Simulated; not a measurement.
# Nudged elastic band of KSi32C32 (part 1 of 6)

System: KSi32C32 (defect cell, 65 atoms in the cell).
Method: DFT, PBEsol, PAW, plane waves.

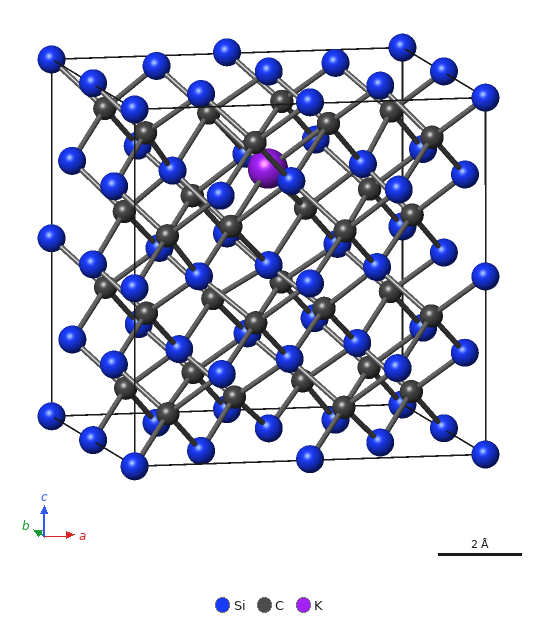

*The input geometry (ball-and-stick view of the cell of the calculation, seen slightly off an axis). An atom can appear more than once, as a periodic image.*

Near neighbours in the periodic cell (some may lie outside the picture): Si has 4 C at 1.80 to 2.09 Å; C has 4 Si at 1.84 to 1.90 Å; C has 1 K at 2.08 to 2.10 Å and 4 Si at 1.80 to 2.09 Å; K has 4 C at 2.08 to 2.10 Å.

### Summary

```json
{"quantity": "outcome", "value": "converged"}
{"quantity": "barrier, forward", "value": "0.452 eV"}
{"quantity": "barrier, backward", "value": "1.225 eV"}
{"quantity": "electrons treated", "value": "265"}
{"quantity": "hardware", "value": "1 × NVIDIA H100 80GB HBM3, 4 threads of AMD EPYC, 45 GiB of memory available, shared host"}
{"quantity": "wall time", "value": "82 s (CPU time 2 min)"}
{"quantity": "peak memory", "value": "1.9 GiB"}
```

Warnings of the run: some starting moments were not kept. The k-point mesh is coarse for a cell of this size, so the results may not be converged.

### Input file
```yaml
crystal:
  lattice:
    - [8.713706, 0.000000, 0.000000]
    - [0.000000, 8.713706, 0.000000]
    - [0.000000, 0.000000, 8.713706]
  atoms:
    - { symbol: Si, position: [0.999832, 0.000672, 0.999572] }
    - { symbol: Si, position: [0.999811, 0.000663, 0.498474] }
    - { symbol: Si, position: [0.999919, 0.500733, 0.002960] }
    - { symbol: Si, position: [0.999667, 0.500599, 0.495379] }
    - { symbol: Si, position: [0.499871, 0.000761, 0.002939] }
    - { symbol: Si, position: [0.499764, 0.000479, 0.495376] }
    - { symbol: Si, position: [0.500820, 0.501609, 0.019213], spin: 0.091 }
    - { symbol: Si, position: [0.500482, 0.501321, 0.476564], spin: 0.091 }
    - { symbol: Si, position: [0.248154, 0.249001, 0.999836] }
    - { symbol: Si, position: [0.240221, 0.241080, 0.490327] }
    - { symbol: Si, position: [0.241664, 0.758066, 0.007309] }
    - { symbol: Si, position: [0.248178, 0.750541, 0.498300] }
    - { symbol: Si, position: [0.757222, 0.242527, 0.007311] }
    - { symbol: Si, position: [0.749697, 0.249011, 0.498265] }
    - { symbol: Si, position: [0.749934, 0.750807, 0.000047] }
    - { symbol: Si, position: [0.757270, 0.758112, 0.491707] }
    - { symbol: Si, position: [0.248414, 0.000662, 0.249892] }
    - { symbol: Si, position: [0.245265, 0.000443, 0.749872] }
    - { symbol: Si, position: [0.245274, 0.500573, 0.249763] }
    - { symbol: Si, position: [0.226569, 0.501191, 0.750461], spin: 0.091 }
    - { symbol: Si, position: [0.749491, 0.000677, 0.249907] }
    - { symbol: Si, position: [0.752848, 0.000792, 0.749955] }
    - { symbol: Si, position: [0.752868, 0.500740, 0.249992] }
    - { symbol: Si, position: [0.769172, 0.501649, 0.750922], spin: 0.091 }
    - { symbol: Si, position: [0.999825, 0.249252, 0.249909] }
    - { symbol: Si, position: [0.999622, 0.246100, 0.749847] }
    - { symbol: Si, position: [0.999842, 0.750330, 0.249908] }
    - { symbol: Si, position: [0.999955, 0.753695, 0.749979] }
    - { symbol: Si, position: [0.499731, 0.246104, 0.249726] }
    - { symbol: Si, position: [0.500311, 0.227356, 0.750450], spin: 0.091 }
    - { symbol: Si, position: [0.499900, 0.753688, 0.250008] }
    - { symbol: Si, position: [0.500785, 0.769951, 0.750894], spin: 0.091 }
    - { symbol: C, position: [0.124419, 0.125263, 0.125099] }
    - { symbol: C, position: [0.122069, 0.122916, 0.624223] }
    - { symbol: C, position: [0.122633, 0.626158, 0.126972] }
    - { symbol: C, position: [0.119261, 0.628758, 0.621722] }
    - { symbol: C, position: [0.625314, 0.123469, 0.126943] }
    - { symbol: C, position: [0.627936, 0.120092, 0.621703] }
    - { symbol: C, position: [0.627870, 0.628712, 0.130211] }
    - { symbol: C, position: [0.638234, 0.639101, 0.612425], spin: 0.091 }
    - { symbol: C, position: [0.372274, 0.373125, 0.129131] }
    - { symbol: C, position: [0.359416, 0.360248, 0.609553], spin: 0.091 }
    - { symbol: C, position: [0.374346, 0.878149, 0.127378] }
    - { symbol: C, position: [0.372300, 0.879851, 0.622420] }
    - { symbol: C, position: [0.877319, 0.375187, 0.127387] }
    - { symbol: C, position: [0.879009, 0.373128, 0.622395] }
    - { symbol: C, position: [0.875152, 0.875993, 0.125244] }
    - { symbol: C, position: [0.877323, 0.878165, 0.624416] }
    - { symbol: C, position: [0.374112, 0.122946, 0.372187] }
    - { symbol: C, position: [0.371577, 0.120042, 0.878072] }
    - { symbol: C, position: [0.371594, 0.628778, 0.369334] }
    - { symbol: C, position: [0.362400, 0.639034, 0.888277], spin: 0.091 }
    - { symbol: C, position: [0.875000, 0.125274, 0.374513] }
    - { symbol: C, position: [0.876848, 0.123489, 0.875404] }
    - { symbol: C, position: [0.876889, 0.626168, 0.372712] }
    - { symbol: C, position: [0.880138, 0.628729, 0.877984] }
    - { symbol: C, position: [0.122092, 0.374966, 0.372202] }
    - { symbol: C, position: [0.119211, 0.372435, 0.878038] }
    - { symbol: C, position: [0.124430, 0.875849, 0.374521] }
    - { symbol: C, position: [0.122634, 0.877697, 0.875423] }
    - { symbol: C, position: [0.627936, 0.372432, 0.369285] }
    - { symbol: C, position: [0.638170, 0.363255, 0.888333], spin: 0.091 }
    - { symbol: C, position: [0.625337, 0.877719, 0.372704] }
    - { symbol: C, position: [0.627856, 0.880982, 0.877934] }
    - { symbol: K, position: [0.497604, 0.498407, 0.747573], spin: 0.091 }
  symmetry: { detect: false }
kpoints:
  mp_grid: { grid: [1, 1, 1], shift: [0.25, 0.25, 0.25] }
hamiltonian:
  xc: pbesol
magnetization:
  spin_polarized: true
scf:
  occupations: { method: fermi_dirac, width: 0.01 }
neb:
  images: 5
  f_tol: 0.06
  max_iterations: 90
  relax_end_points: true
  final_atoms:
    - { symbol: Si, position: [0.999832, 0.000672, 0.999572] }
    - { symbol: Si, position: [0.999811, 0.000663, 0.498474] }
    - { symbol: Si, position: [0.999919, 0.500733, 0.002960] }
    - { symbol: Si, position: [0.999667, 0.500599, 0.495379] }
    - { symbol: Si, position: [0.499871, 0.000761, 0.002939] }
    - { symbol: Si, position: [0.499764, 0.000479, 0.495376] }
    - { symbol: Si, position: [0.500820, 0.501609, 0.019213], spin: 0.091 }
    - { symbol: Si, position: [0.500482, 0.501321, 0.476564], spin: 0.091 }
    - { symbol: Si, position: [0.248154, 0.249001, 0.999836] }
    - { symbol: Si, position: [0.240221, 0.241080, 0.490327] }
    - { symbol: Si, position: [0.241664, 0.758066, 0.007309] }
    - { symbol: Si, position: [0.248178, 0.750541, 0.498300] }
    - { symbol: Si, position: [0.757222, 0.242527, 0.007311] }
    - { symbol: Si, position: [0.749697, 0.249011, 0.498265] }
    - { symbol: Si, position: [0.749934, 0.750807, 0.000047] }
    - { symbol: Si, position: [0.757270, 0.758112, 0.491707] }
    - { symbol: Si, position: [0.248414, 0.000662, 0.249892] }
    - { symbol: Si, position: [0.245265, 0.000443, 0.749872] }
    - { symbol: Si, position: [0.245274, 0.500573, 0.249763] }
    - { symbol: Si, position: [0.226569, 0.501191, 0.750461], spin: 0.091 }
    - { symbol: Si, position: [0.749491, 0.000677, 0.249907] }
    - { symbol: Si, position: [0.752848, 0.000792, 0.749955] }
    - { symbol: Si, position: [0.752868, 0.500740, 0.249992] }
    - { symbol: Si, position: [0.769172, 0.501649, 0.750922], spin: 0.091 }
    - { symbol: Si, position: [0.999825, 0.249252, 0.249909] }
    - { symbol: Si, position: [0.999622, 0.246100, 0.749847] }
    - { symbol: Si, position: [0.999842, 0.750330, 0.249908] }
    - { symbol: Si, position: [0.999955, 0.753695, 0.749979] }
    - { symbol: Si, position: [0.499731, 0.246104, 0.249726] }
    - { symbol: Si, position: [0.500311, 0.227356, 0.750450], spin: 0.091 }
    - { symbol: Si, position: [0.499900, 0.753688, 0.250008] }
    - { symbol: Si, position: [0.500785, 0.769951, 0.750894], spin: 0.091 }
    - { symbol: C, position: [0.124419, 0.125263, 0.125099] }
    - { symbol: C, position: [0.122069, 0.122916, 0.624223] }
    - { symbol: C, position: [0.122633, 0.626158, 0.126972] }
    - { symbol: C, position: [0.119261, 0.628758, 0.621722] }
    - { symbol: C, position: [0.625314, 0.123469, 0.126943] }
    - { symbol: C, position: [0.627936, 0.120092, 0.621703] }
    - { symbol: C, position: [0.627870, 0.628712, 0.130211] }
    - { symbol: C, position: [0.638234, 0.639101, 0.612425], spin: 0.091 }
    - { symbol: C, position: [0.372274, 0.373125, 0.129131] }
    - { symbol: C, position: [0.359416, 0.360248, 0.609553], spin: 0.091 }
    - { symbol: C, position: [0.374346, 0.878149, 0.127378] }
    - { symbol: C, position: [0.372300, 0.879851, 0.622420] }
    - { symbol: C, position: [0.877319, 0.375187, 0.127387] }
    - { symbol: C, position: [0.879009, 0.373128, 0.622395] }
    - { symbol: C, position: [0.875152, 0.875993, 0.125244] }
    - { symbol: C, position: [0.877323, 0.878165, 0.624416] }
    - { symbol: C, position: [0.374112, 0.122946, 0.372187] }
    - { symbol: C, position: [0.371577, 0.120042, 0.878072] }
    - { symbol: C, position: [0.371594, 0.628778, 0.369334] }
    - { symbol: C, position: [0.362400, 0.639034, 0.888277], spin: 0.091 }
    - { symbol: C, position: [0.875000, 0.125274, 0.374513] }
    - { symbol: C, position: [0.876848, 0.123489, 0.875404] }
    - { symbol: C, position: [0.876889, 0.626168, 0.372712] }
    - { symbol: C, position: [0.880138, 0.628729, 0.877984] }
    - { symbol: C, position: [0.122092, 0.374966, 0.372202] }
    - { symbol: C, position: [0.119211, 0.372435, 0.878038] }
    - { symbol: C, position: [0.124430, 0.875849, 0.374521] }
    - { symbol: C, position: [0.122634, 0.877697, 0.875423] }
    - { symbol: C, position: [0.627936, 0.372432, 0.369285] }
    - { symbol: C, position: [0.638170, 0.363255, 0.888333], spin: 0.091 }
    - { symbol: C, position: [0.625337, 0.877719, 0.372704] }
    - { symbol: C, position: [0.627856, 0.880982, 0.877934] }
    - { symbol: K, position: [0.622604, 0.623407, 0.872573], spin: 0.091 }
```

Run as:
```bash
dft run in.yaml --threads 4 --pin off --max-ram 42750MiB --runs-dir r --events-out ev --progress --plain --backend cuda --devices 0, --max-vram 37GiB
```

### The program's output
```
Pseudopotentials: kind: paw
Functional definition: PBEsol
  exchange = pbesol_x
  correlation = pbesol_c
parallel-image band execution: 3 concurrent image workers
NEB image 0
Crystal: 65 atoms, lattice volume = 661.620 Å³
Basis set: ecut = 420 eV, 13037 PW (Γ), exchange–correlation on 120×120×120 points (8 copies of the dense FFT grid, shifted against one another)
Bands: 199, of which v1, the nominal top of the filled ones, is band 133 counted from 1 (132 counted from 0)
Symmetry: 1 space group operations
k-points: 1
Non-local potential: Si, projectors of the file, l = 0: 2, l = 1: 2, l = 2: 2
Non-local potential: C, projectors of the file, l = 0: 2, l = 1: 2, l = 2: 1
Non-local potential: K, projectors of the file, l = 0: 3, l = 1: 2, l = 2: 2
PAW form: soft (Blöchl's): semilocal exchange-correlation on the pseudo side does not see the compensation charge
PAW frozen core: Si, regenerated for the run's functional, and the local potential with it (the file was generated under x = pbe(κ = 0.804, μ = 0.2195149727645171), c = pbe(β = 0.06672455060314922))
PAW frozen core: C, regenerated for the run's functional, and the local potential with it (the file was generated under x = pbe(κ = 0.804, μ = 0.2195149727645171), c = pbe(β = 0.06672455060314922))
PAW frozen core: K, regenerated for the run's functional, and the local potential with it (the file was generated under x = pbe(κ = 0.804, μ = 0.2195149727645171), c = pbe(β = 0.06672455060314922))
PAW one-centre angular grid: Si, 110 points (default); XC on 64 Gauss nodes
PAW one-centre angular grid: C, 110 points (default); XC on 64 Gauss nodes
PAW one-centre angular grid: K, 110 points (default); XC on 64 Gauss nodes
Initial density: superposition of atomic densities (chi_scale 0.1, normalization cell, long waves kept (reshape's long-wave potential 0.21 eV rms))
Starting moments: Σ|m| = 1.001 μB on 11 of 65 sites
Initial wavefunctions: pseudopotential atomic-orbital guess
Functional: x = pbesol(κ = 0.804, μ = 0.12345679012345678), c = pbesol(β = 0.046)
SCF iter   1: F=—  HF=-29357.591933 eV  |F-HF|=—  |Δ(HF+E_count)|=         —  Δρ=7.38e-2 (↑7.36e-2 ↓7.38e-2)  dr2=1.89e2  dr2_m=1.60e-2  M=0.998 μB ∫|m|=1.027 μB  β_m=0.30  ethr=3.10e-3  ⟨swp⟩=6.0  Hψ=1805  notcnv=0  defer=56
preconditioner: auto → Kerker (q_TF=auto, 2.342 Å⁻¹)  [metal: Δε(μ)=0.000 eV  Ē_g=12.874 eV  σ=0.010 eV  W_gap=0.00  n_scr=146 (ndim 8)  ℏωp=23.4 eV  f_vac=0.000  D(μ)=50.09/eV (n_scr^D=586)]
spin=Collinear: Kerker preconditioning applied to the charge; magnetization (m = ρ↑ − ρ↓) channel mixes plain (no charge-response kernel on spin).
SCF iter   2: F=—  HF=-29323.787991 eV  |F-HF|=—  |Δ(HF+E_count)|=    3.38e1  Δρ=4.64e-2 (↑4.57e-2 ↓4.64e-2)  dr2=7.81e1  dr2_m=1.60e-2  M=0.895 μB ∫|m|=0.905 μB  β_m=0.30  ethr=3.10e-3  ⟨swp⟩=3.0  Hψ=742  notcnv=0  defer=116
preconditioner: auto → Resta (q_TF=auto, 2.342 Å⁻¹)  ε∞=4.5  [insulator: Δε(μ)=0.043 eV  Ē_g=12.526 eV  σ=0.010 eV  W_gap=0.77  n_scr=146 (ndim 8)  ℏωp=23.4 eV  f_vac=0.000  D(μ)=30.41/eV (n_scr^D=250)  ε∞_Penn≈4.5]
spin=Collinear: Resta preconditioning applied to the charge; magnetization (m = ρ↑ − ρ↓) channel mixes plain (no charge-response kernel on spin).
SCF iter   3: F=—  HF=-29300.925062 eV  |F-HF|=—  |Δ(HF+E_count)|=    2.29e1  Δρ=1.46e-2 (↑1.41e-2 ↓1.46e-2)  dr2=5.85e0  dr2_m=1.23e-2  M=0.870 μB ∫|m|=0.882 μB  β_m=0.30  ethr=3.10e-3  ⟨swp⟩=4.0  Hψ=1038  notcnv=0  defer=116
SCF iter   4: F=—  HF=-29299.778689 eV  |F-HF|=—  |Δ(HF+E_count)|=    1.15e0  Δρ=6.33e-3 (↑6.33e-3 ↓6.20e-3)  dr2=6.67e-1  dr2_m=8.39e-3  M=0.923 μB ∫|m|=0.936 μB  β_m=0.30  ethr=2.21e-3  ⟨swp⟩=3.0  Hψ=414  notcnv=0  defer=116
SCF iter   5: F=—  HF=-29299.715461 eV  |F-HF|=—  |Δ(HF+E_count)|=   6.32e-2  Δρ=2.80e-3 (↑2.80e-3 ↓2.70e-3)  dr2=1.97e-1  dr2_m=5.07e-3  M=0.971 μB ∫|m|=0.989 μB  β_m=0.30  ethr=2.52e-4  ⟨swp⟩=3.0  Hψ=731  notcnv=0  defer=116
SCF iter   6: F=—  HF=-29299.705278 eV  |F-HF|=—  |Δ(HF+E_count)|=   1.02e-2  Δρ=9.79e-4 (↑8.89e-4 ↓9.79e-4)  dr2=6.19e-3  dr2_m=2.90e-3  M=0.989 μB ∫|m|=1.015 μB  β_m=0.30  ethr=7.45e-5  ⟨swp⟩=3.0  Hψ=572  notcnv=0  defer=116
SCF iter   7: F=—  HF=-29299.708217 eV  |F-HF|=—  |Δ(HF+E_count)|=   2.94e-3  Δρ=6.79e-4 (↑6.31e-4 ↓6.79e-4)  dr2=2.15e-3  dr2_m=1.67e-3  M=0.995 μB ∫|m|=1.030 μB  β_m=0.30  ethr=2.33e-6  ⟨swp⟩=2.5  Hψ=526  notcnv=0  defer=116
Mixer restart at iter 7: flushing history
spin-set hold released at iteration 7 (site moments contracting): the magnetisation degrees of freedom join the quasi-Newton model from the next iteration; the mixer history was flushed
SCF iter   8: F=—  HF=-29299.712190 eV  |F-HF|=—  |Δ(HF+E_count)|=   3.97e-3  Δρ=5.05e-4 (↑4.79e-4 ↓5.05e-4)  dr2=1.18e-3  dr2_m=9.60e-4  M=0.997 μB ∫|m|=1.042 μB  β_m=0.65  ethr=8.12e-7  ⟨swp⟩=2.5  Hψ=510  notcnv=0  defer=116
SCF iter   9: F=—  HF=-29299.714473 eV  |F-HF|=—  |Δ(HF+E_count)|=   2.28e-3  Δρ=5.18e-5 (↑4.46e-5 ↓5.18e-5)  dr2=1.82e-5  dr2_m=1.03e-5  M=1.000 μB ∫|m|=1.084 μB  β_m=0.73  ethr=4.46e-7  ⟨swp⟩=2.5  Hψ=570  notcnv=0  defer=116
SCF iter  10: F=—  HF=-29299.714553 eV  |F-HF|=—  |Δ(HF+E_count)|=   8.00e-5  Δρ=1.69e-5 (↑1.69e-5 ↓1.40e-5)  dr2=1.84e-6  dr2_m=1.01e-6  M=1.000 μB ∫|m|=1.090 μB  β_m=0.86  ethr=6.88e-9  ⟨swp⟩=2.0  Hψ=662  notcnv=0  defer=116
SCF iter  11: F=—  HF=-29299.714554 eV  |F-HF|=—  |Δ(HF+E_count)|=   1.23e-6  Δρ=3.80e-6 (↑3.14e-6 ↓3.80e-6)  dr2=2.97e-7  dr2_m=2.11e-8  M=1.000 μB ∫|m|=1.092 μB  β_m=0.78  ethr=6.93e-10  ⟨swp⟩=2.0  Hψ=545  notcnv=0  defer=116
iter 12 did not close the SCF: its close was put off for a magnetic moment that had not settled (scf_convergence_deferred on its scf_iter line)
SCF iter  12: F=-29299.714554 eV  HF=-29299.714554 eV  |F-HF|=3.61e-9  |Δ(HF+E_count)|=   3.98e-8  Δρ=9.11e-7 (↑9.11e-7 ↓8.56e-7)  dr2=4.83e-9  dr2_m=3.73e-9  M=1.000 μB ∫|m|=1.092 μB  β_m=0.85  ethr=3.77e-11  ⟨swp⟩=4.0  Hψ=1060  notcnv=0
iter 13 did not close the SCF: its close was put off for a magnetic moment that had not settled (scf_convergence_deferred on its scf_iter line)
SCF iter  13: F=-29299.714554 eV  HF=-29299.714554 eV  |F-HF|=1.46e-10  |Δ(HF+E_count)|=   8.64e-9  Δρ=3.01e-7 (↑2.66e-7 ↓3.01e-7)  dr2=8.93e-10  dr2_m=3.31e-10  M=1.000 μB ∫|m|=1.092 μB  β_m=0.86  ethr=1.82e-12  ⟨swp⟩=1.0  Hψ=959  notcnv=0
SCF iter  14: F=-29299.714554 eV  HF=-29299.714554 eV  |F-HF|=3.64e-11  |Δ(HF+E_count)|=  5.09e-10  Δρ=8.33e-8 (↑8.33e-8 ↓7.08e-8)  dr2=7.80e-11  dr2_m=2.50e-11  M=1.000 μB ∫|m|=1.092 μB  ethr=1.00e-12  ⟨swp⟩=1.0  Hψ=916  notcnv=0
SCF 1 converged in 14 iterations: F = -29299.714554 eV  dr2 = 7.80e-11
  greatest PAW one-centre occupation: 0.990 electrons in one spin orbital (limit 2), on the K atom at site 64 (counted from 0), in its partial waves of l = 0
NSCF: frozen V_eff on 1 k-points
NEB image 6
SCF iter   1: F=—  HF=-29353.901806 eV  |F-HF|=—  |Δ(HF+E_count)|=         —  Δρ=7.40e-2 (↑7.40e-2 ↓7.36e-2)  dr2=1.95e2  dr2_m=9.32e-2  M=0.973 μB ∫|m|=0.996 μB  β_m=0.30  ethr=3.10e-3  ⟨swp⟩=7.0  Hψ=2004  notcnv=0  defer=50
preconditioner: auto → Resta (q_TF=auto, 2.342 Å⁻¹)  ε∞=4.3  [insulator: Δε(μ)=0.039 eV  Ē_g=12.912 eV  σ=0.010 eV  W_gap=0.73  n_scr=146 (ndim 8)  ℏωp=23.4 eV  f_vac=0.000  D(μ)=31.87/eV (n_scr^D=256)  ε∞_Penn≈4.3]
spin=Collinear: Resta preconditioning applied to the charge; magnetization (m = ρ↑ − ρ↓) channel mixes plain (no charge-response kernel on spin).
SCF iter   2: F=—  HF=-29313.001842 eV  |F-HF|=—  |Δ(HF+E_count)|=    4.09e1  Δρ=4.17e-2 (↑4.16e-2 ↓4.17e-2)  dr2=6.23e1  dr2_m=2.57e-2  M=0.999 μB ∫|m|=1.013 μB  β_m=0.30  ethr=3.10e-3  ⟨swp⟩=3.0  Hψ=750  notcnv=0  defer=116
preconditioner: auto → Kerker (q_TF=auto, 2.342 Å⁻¹)  [metal: Δε(μ)=0.000 eV  Ē_g=12.548 eV  σ=0.010 eV  W_gap=0.01  n_scr=146 (ndim 8)  ℏωp=23.4 eV  f_vac=0.000  D(μ)=50.07/eV (n_scr^D=586)]
spin=Collinear: Kerker preconditioning applied to the charge; magnetization (m = ρ↑ − ρ↓) channel mixes plain (no charge-response kernel on spin).
Mixer restart at iter 6: flushing history
spin-set hold released at iteration 6 (site moments contracting): the magnetisation degrees of freedom join the quasi-Newton model from the next iteration; the mixer history was flushed
NSCF: frozen V_eff on 1 k-points
NEB end point (image 0): max|allowed force component| = 1.473e-2 eV/Å (the criterion of neb.relax_end_points is 1.200e-2)
NEB end point (image 6): max|allowed force component| = 5.403e0 eV/Å (the criterion of neb.relax_end_points is 1.200e-2)
```
